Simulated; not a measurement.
Geometry relaxation, with input and output: GaH2ClO

The run: geometry relaxation of GaH2ClO. Method and program: RKS r2SCAN-D4/def2-SVP.

The input holds or restrains some coordinates. It belongs to a series of runs on one base structure; here: pulled along the bonds that form and break, towards end A. Figures and captions count atoms from 1; the log counts them from 0 in places.

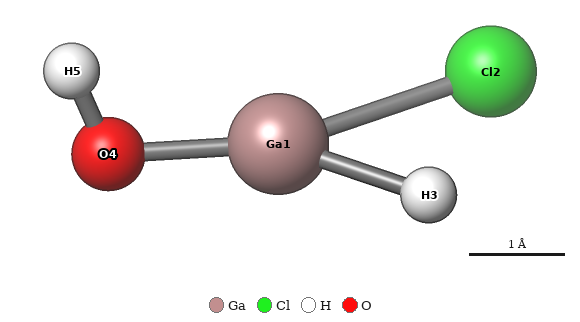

Figure 1. The structure as given in the input (ball-and-stick view, seen at a tilt; atoms are numbered from 1 in the order of the input). Sticks mark near contacts. Bond lengths as drawn: Cl–Ga 2.44 Å, Ga–H 1.77 Å, Ga–O 1.79 Å and H–O 1.01 Å.

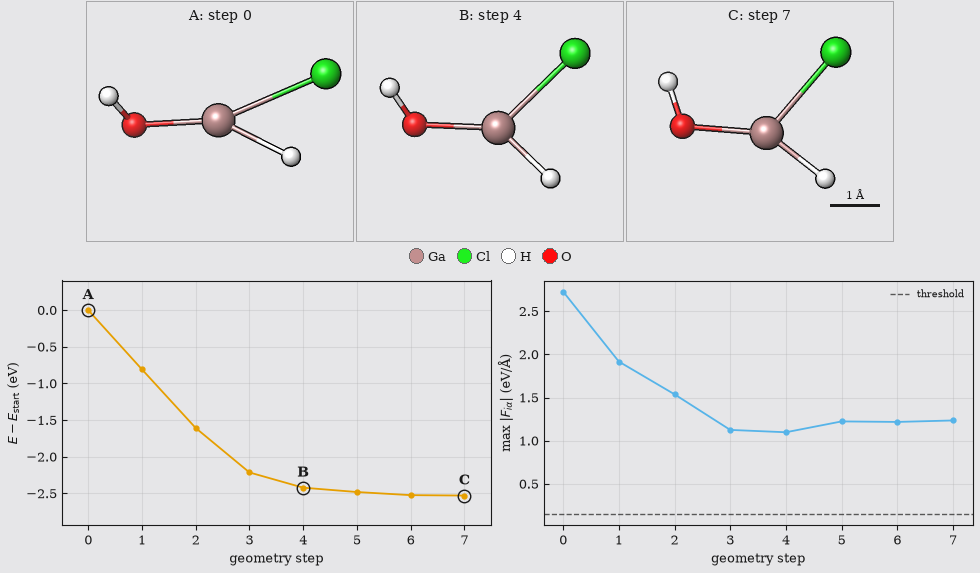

Figure 2. Frames of the restrained relaxation (ball-and-stick view, seen on its broad side) above the curves, on which the letters mark them (the first geometry is step 0 here and step 1 in the log).

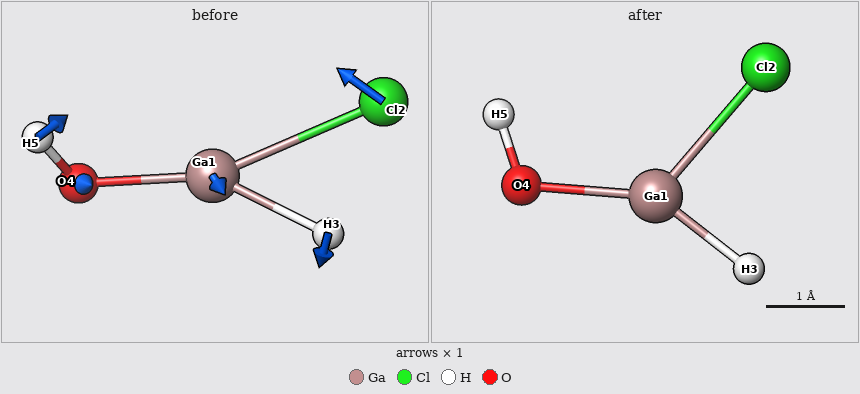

Figure 3. Before (left) and after (right) the restrained relaxation, at one scale (ball-and-stick view, seen on its broad side). The blue arrows give the displacements, at true length. Over 7 geometry steps the energy falls by 2.529 eV. Largest force component: 2.7 eV/Å at the start, 1.2 eV/Å at the end. The atom that moves furthest after the best rigid fit is Cl2 (0.76 Å). Largest moves by element: Cl 0.76 Å, H 0.59 Å, O 0.40 Å, Ga 0.36 Å. Among the contacts that change: Ga1–Cl2 2.440 → 2.201 Å, Ga1–H3 1.770 → 1.543 Å, O4–H5 1.010 → 0.968 Å, Ga1–O4 1.790 → 1.759 Å. Among the angles that change: Cl2–Ga1–H3 49.7° → 87.0°, Cl2–Ga1–O4 159.4° → 126.2°, H3–Ga1–O4 150.9° → 146.8°. (Atoms are counted from 1 in the order of the input.)

The input and output of the run follow.

Input:
```yaml
crystal:
  periodic: [false, false, false]
  atoms:
    - { symbol: Ga, position_ang: [0.0, 0.0, 0.0] }
    - { symbol: Cl, position_ang: [1.5475, 0.0, 1.8865] }
    - { symbol: H, position_ang: [1.7697, 0.0, 0.0287] }
    - { symbol: O, position_ang: [-1.5501, 0.0, -0.895] }
    - { symbol: H, position_ang: [-2.0598, -0.8467, -0.6865] }
basis:
  gaussian: { orbitals: def2-SVP }
hamiltonian:
  xc: r2scan
  dispersion: d4
relax:
  f_tol: 0.15
  max_steps: 25
  restrain:
    - { distance: [1, 2], at: 2.57, k: 30.0 }
    - { distance: [0, 1], at: 2.24, k: 30.0 }
    - { distance: [0, 2], at: 1.57, k: 30.0 }
```

Command:
```bash
dft run input.yaml --threads 2 --pin off --max-ram 3072MiB --backend cpu --events-out ev --progress --plain --runs-dir out
```

Output:
```
The last accepted step is kept in [file] (removed where the run ends without a failure and the disk answers)
Engine: dft, x86_64-unknown-linux-gnu
Functional definition: r2SCAN
  parameter k0 = 0.174
  parameter k1 = 0.065
  parameter a1 = 4.9479
  exchange = r2scan_x(k0 = k0, k1 = k1, a1 = a1)
  correlation = r2scan_c
809 factors; their error is unknown
mean field evaluation 1: about -66958.8925 eV, gradient 5.8e1 eV
mean field evaluation 2: about -66880.9802 eV, gradient 1.7e2 eV
mean field evaluation 4: about -66963.6198 eV, gradient 2.3e1 eV
mean field evaluation 8: about -66965.1851 eV, gradient 1.4e-1 eV
mean field evaluation 16: about -66965.1431 eV, gradient 1.4e-4 eV
mean field -66965.14309319 eV, -2460.9236180703 hartree, gradient 2.4e-5 eV, S^2 0.000000; 0 other end points of the search recorded, 0 dependent functions left out
the calculation of the forces begins
reference -66965.14310307 eV, -2460.9236184335 hartree; 29, 29 occupied and 45, 45 virtual orbitals, 809 factors
relax step   1: F+E_penalty+E_count = -66965.16128132 eV  Δ(F+E_penalty+E_count) = +0.000e0 eV  max|allowed force component| = 2.727e0 eV/Å  E_restraint = 8.52780306 eV  max|allowed force component, restraints' pulls added| = 2.199e1 eV/Å  Δτ_max = 0.0000 Å  (29 SCF iters, accepted)
  distance Cl 1 - H 2 = 1.8710 Å
  distance Ga 0 - Cl 1 = 2.4400 Å
  distance Ga 0 - H 2 = 1.7699 Å
these checks for a lower state are left out or cut short: starts, cluster_reference, orbital_swaps, neighbouring_geometries, increment
809 factors; their error is unknown
mean field -66965.95136940 eV, -2460.9533216735 hartree, gradient 2.5e-5 eV, S^2 0.000000; 0 other end points of the search recorded, 0 dependent functions left out
the calculation of the forces begins
reference -66965.95137923 eV, -2460.9533220344 hartree; 29, 29 occupied and 45, 45 virtual orbitals, 809 factors
relax step   2: F+E_penalty+E_count = -66965.96967405 eV  Δ(F+E_penalty+E_count) = -8.084e-1 eV  max|allowed force component| = 1.917e0 eV/Å  E_restraint = 2.73686548 eV  max|allowed force component, restraints' pulls added| = 1.241e1 eV/Å  Δτ_max = 0.1916 Å  (37 SCF iters, accepted)
  distance Cl 1 - H 2 = 2.1933 Å
  distance Ga 0 - Cl 1 = 2.4204 Å
  distance Ga 0 - H 2 = 1.6596 Å
these checks for a lower state are left out or cut short: starts, cluster_reference, orbital_swaps, neighbouring_geometries, increment
809 factors; their error is unknown
mean field evaluation 32: about -66966.7502 eV, gradient 9.7e-5 eV
mean field -66966.75022342 eV, -2460.9826790169 hartree, gradient 1.2e-5 eV, S^2 0.000000; 0 other end points of the search recorded, 0 dependent functions left out
the calculation of the forces begins
reference -66966.75023328 eV, -2460.9826793793 hartree; 29, 29 occupied and 45, 45 virtual orbitals, 809 factors
relax step   3: F+E_penalty+E_count = -66966.76881079 eV  Δ(F+E_penalty+E_count) = -7.991e-1 eV  max|allowed force component| = 1.538e0 eV/Å  E_restraint = 0.22246484 eV  max|allowed force component, restraints' pulls added| = 3.576e0 eV/Å  Δτ_max = 0.1989 Å  (36 SCF iters, accepted)
  distance Cl 1 - H 2 = 2.4805 Å
  distance Ga 0 - Cl 1 = 2.3169 Å
  distance Ga 0 - H 2 = 1.6002 Å
these checks for a lower state are left out or cut short: starts, cluster_reference, orbital_swaps, neighbouring_geometries, increment
809 factors; their error is unknown
mean field -66967.35582578 eV, -2461.0049344934 hartree, gradient 7.9e-5 eV, S^2 0.000000; 0 other end points of the search recorded, 0 dependent functions left out
the calculation of the forces begins
reference -66967.35583572 eV, -2461.0049348587 hartree; 29, 29 occupied and 45, 45 virtual orbitals, 809 factors
relax step   4: F+E_penalty+E_count = -66967.37493302 eV  Δ(F+E_penalty+E_count) = -6.061e-1 eV  max|allowed force component| = 1.125e0 eV/Å  E_restraint = 0.02859895 eV  max|allowed force component, restraints' pulls added| = 9.441e-1 eV/Å  Δτ_max = 0.1923 Å  (32 SCF iters, accepted)
  distance Cl 1 - H 2 = 2.6117 Å
  distance Ga 0 - Cl 1 = 2.2278 Å
  distance Ga 0 - H 2 = 1.5658 Å
these checks for a lower state are left out or cut short: starts, cluster_reference, orbital_swaps, neighbouring_geometries, increment
809 factors; their error is unknown
mean field -66967.56308207 eV, -2461.0125510216 hartree, gradient 8.6e-5 eV, S^2 0.000000; 0 other end points of the search recorded, 0 dependent functions left out
the calculation of the forces begins
reference -66967.56309205 eV, -2461.0125513884 hartree; 29, 29 occupied and 45, 45 virtual orbitals, 809 factors
relax step   5: F+E_penalty+E_count = -66967.58253375 eV  Δ(F+E_penalty+E_count) = -2.076e-1 eV  max|allowed force component| = 1.098e0 eV/Å  E_restraint = 0.09699125 eV  max|allowed force component, restraints' pulls added| = 1.243e0 eV/Å  Δτ_max = 0.1936 Å  (31 SCF iters, accepted)
  distance Cl 1 - H 2 = 2.6432 Å
  distance Ga 0 - Cl 1 = 2.2148 Å
  distance Ga 0 - H 2 = 1.5483 Å
these checks for a lower state are left out or cut short: starts, cluster_reference, orbital_swaps, neighbouring_geometries, increment
809 factors; their error is unknown
mean field -66967.62212477 eV, -2461.0147208006 hartree, gradient 7.9e-6 eV, S^2 0.000000; 0 other end points of the search recorded, 0 dependent functions left out
the calculation of the forces begins
reference -66967.62213475 eV, -2461.0147211674 hartree; 29, 29 occupied and 45, 45 virtual orbitals, 809 factors
relax step   6: F+E_penalty+E_count = -66967.64181626 eV  Δ(F+E_penalty+E_count) = -5.928e-2 eV  max|allowed force component| = 1.224e0 eV/Å  E_restraint = 0.06859192 eV  max|allowed force component, restraints' pulls added| = 3.907e-1 eV/Å  Δτ_max = 0.2000 Å  (34 SCF iters, accepted)
  distance Cl 1 - H 2 = 2.6223 Å
  distance Ga 0 - Cl 1 = 2.2020 Å
  distance Ga 0 - H 2 = 1.5503 Å
these checks for a lower state are left out or cut short: starts, cluster_reference, orbital_swaps, neighbouring_geometries, increment
809 factors; their error is unknown
mean field -66967.66476732 eV, -2461.0162878855 hartree, gradient 7.4e-6 eV, S^2 0.000000; 0 other end points of the search recorded, 0 dependent functions left out
the calculation of the forces begins
reference -66967.66477724 eV, -2461.0162882500 hartree; 29, 29 occupied and 45, 45 virtual orbitals, 809 factors
relax step   7: F+E_penalty+E_count = -66967.68442229 eV  Δ(F+E_penalty+E_count) = -4.261e-2 eV  max|allowed force component| = 1.218e0 eV/Å  E_restraint = 0.07419068 eV  max|allowed force component, restraints' pulls added| = 3.373e-1 eV/Å  Δτ_max = 0.2000 Å  (34 SCF iters, accepted)
  distance Cl 1 - H 2 = 2.6208 Å
  distance Ga 0 - Cl 1 = 2.2008 Å
  distance Ga 0 - H 2 = 1.5412 Å
these checks for a lower state are left out or cut short: starts, cluster_reference, orbital_swaps, neighbouring_geometries, increment
809 factors; their error is unknown
mean field evaluation 64: about -66967.7128 eV, gradient 3.8e-2 eV
mean field -66967.67033646 eV, -2461.0164925476 hartree, gradient 1.5e-5 eV, S^2 0.000000; 0 other end points of the search recorded, 0 dependent functions left out
the calculation of the forces begins
reference -66967.67034640 eV, -2461.0164929129 hartree; 29, 29 occupied and 45, 45 virtual orbitals, 809 factors
relax step   8: F+E_penalty+E_count = -66967.69002951 eV  Δ(F+E_penalty+E_count) = -5.607e-3 eV  max|allowed force component| = 1.235e0 eV/Å  E_restraint = 0.07181749 eV  max|allowed force component, restraints' pulls added| = 5.397e-2 eV/Å  Δτ_max = 0.0390 Å  (28 SCF iters, accepted)
  distance Cl 1 - H 2 = 2.6206 Å
  distance Ga 0 - Cl 1 = 2.2011 Å
  distance Ga 0 - H 2 = 1.5432 Å
809 factors; their error is unknown
mean field -66967.67033646 eV, -2461.0164925476 hartree, gradient 1.5e-5 eV, S^2 0.000000; 1 other end points of the search recorded, 0 dependent functions left out
the calculation of the forces begins
reference -66967.67034640 eV, -2461.0164929129 hartree; 29, 29 occupied and 45, 45 virtual orbitals, 809 factors
Total energy: -66967.69003945 eV, -2461.0172166190 hartree
Atom 0 at     0.313807    -0.078494    -0.165819 Å, force     1.107676     0.115671     0.963911 eV/Å
Atom 1 at     0.838351    -0.176118     1.969663 Å, force    -0.833060    -0.178571     0.265499 eV/Å
Atom 2 at     1.803185     0.223590    -0.433801 Å, force    -0.272966     0.062406    -1.234855 eV/Å
Atom 3 at    -1.287875    -0.316323    -0.854024 Å, force     0.013490     0.005772    -0.003845 eV/Å
Atom 4 at    -1.960168    -0.499356    -0.182320 Å, force    -0.015141    -0.005278     0.009291 eV/Å
Dipole moment:    -0.244401    -0.019037    -0.270534 e Å
```

Trajectory as extended XYZ (Å, eV, eV/Å), 8 frames, from step=1 to step=8:
```
5
Properties=species:S:1:pos:R:3:forces:R:3 step=1 energy=-66965.16128
Ga    0.0000    0.0000    0.0000    2.7275   0.1626  -1.0000
Cl    1.5475    0.0000    1.8865   -0.4709  -0.0621   1.4910
H     1.7697    0.0000    0.0287   -1.6768   0.0637  -1.0759
O    -1.5501    0.0000   -0.8950   -1.1606  -1.6609   0.9907
H    -2.0598   -0.8467   -0.6865    0.5807   1.4967  -0.4059
5
Properties=species:S:1:pos:R:3:forces:R:3 step=2 energy=-66965.96967
Ga    0.0871    0.0001    0.0278    1.9171  -0.0506  -0.1644
Cl    1.4662   -0.0010    2.0168   -1.5275  -0.0466   0.4955
H     1.7360    0.0010   -0.1599   -1.4642   0.0939  -1.5006
O    -1.5280   -0.0108   -0.8639    0.5506  -1.0032   1.2660
H    -2.0540   -0.8361   -0.6871    0.5240   1.0063  -0.0965
5
Properties=species:S:1:pos:R:3:forces:R:3 step=3 energy=-66966.76881
Ga    0.1732   -0.0101    0.0871    0.7400  -0.1585  -0.2025
Cl    1.3305   -0.0043    2.0943   -1.5376  -0.0438  -0.0145
H     1.7104    0.0073   -0.3570   -0.9676   0.0986  -1.1754
O    -1.4718   -0.0241   -0.8151    1.3605  -0.4314   1.2527
H    -2.0350   -0.8156   -0.6756    0.4047   0.5350   0.1396
5
Properties=species:S:1:pos:R:3:forces:R:3 step=4 energy=-66967.37493
Ga    0.2371   -0.0371    0.0473    0.5698  -0.0089   0.0348
Cl    1.1399   -0.0278    2.0839   -1.1254  -0.0862   0.1656
H     1.7157    0.0335   -0.4628   -0.5500   0.0703  -1.0426
O    -1.4004   -0.0285   -0.7510    0.9441  -0.2274   0.6782
H    -1.9850   -0.7868   -0.5838    0.1615   0.2523   0.1640
5
Properties=species:S:1:pos:R:3:forces:R:3 step=5 energy=-66967.58253
Ga    0.2759   -0.0257   -0.0518    1.0981  -0.0506   0.7320
Cl    0.9839   -0.0893    2.0458   -0.9545  -0.1075   0.1346
H     1.7612    0.0865   -0.4744   -0.3418   0.1370  -1.0955
O    -1.3333   -0.0835   -0.7885   -0.7309  -1.0418   0.6306
H    -1.9805   -0.7348   -0.3973    0.9290   1.0628  -0.4017
5
Properties=species:S:1:pos:R:3:forces:R:3 step=6 energy=-66967.64182
Ga    0.3238   -0.1407   -0.1616    1.1133   0.5276   1.0345
Cl    0.8480   -0.1247    1.9770   -0.7889  -0.2875   0.2663
H     1.8108    0.1975   -0.4408   -0.3451  -0.0990  -1.2238
O    -1.3141   -0.1652   -0.8016    0.0170  -0.2408  -0.1511
H    -1.9613   -0.6136   -0.2393    0.0037   0.0997   0.0741
5
Properties=species:S:1:pos:R:3:forces:R:3 step=7 energy=-66967.68442
Ga    0.3011   -0.0613   -0.1526    1.1196  -0.0023   0.7976
Cl    0.8483   -0.1832    1.9755   -0.8740  -0.1502   0.2686
H     1.7892    0.2217   -0.4368   -0.2363   0.1137  -1.2178
O    -1.2840   -0.3485   -0.8758   -0.0148   0.0634   0.3373
H    -1.9473   -0.4754   -0.1766    0.0056  -0.0246  -0.1857
5
Properties=species:S:1:pos:R:3:forces:R:3 step=8 energy=-66967.69003
Ga    0.3138   -0.0785   -0.1658    1.1077   0.1157   0.9639
Cl    0.8384   -0.1761    1.9697   -0.8331  -0.1786   0.2655
H     1.8032    0.2236   -0.4338   -0.2730   0.0624  -1.2349
O    -1.2879   -0.3163   -0.8540    0.0135   0.0058  -0.0038
H    -1.9602   -0.4994   -0.1823   -0.0151  -0.0053   0.0093
```

Results in brief:

- outcome: converged under the restraints of the input
- total energy: −66967.6900 eV
- mean-field energy: −66967.6703 eV
- largest force (length of the vector) at the end, held atoms and coordinates included: 1.473 eV/Å
- hardware: 2 threads of Intel Xeon @ 2.50GHz (Skylake/Cascade Lake), 32 GiB of memory available, shared host
- wall time: 16 s (CPU time 31 s)
- peak memory: 0.17 GiB
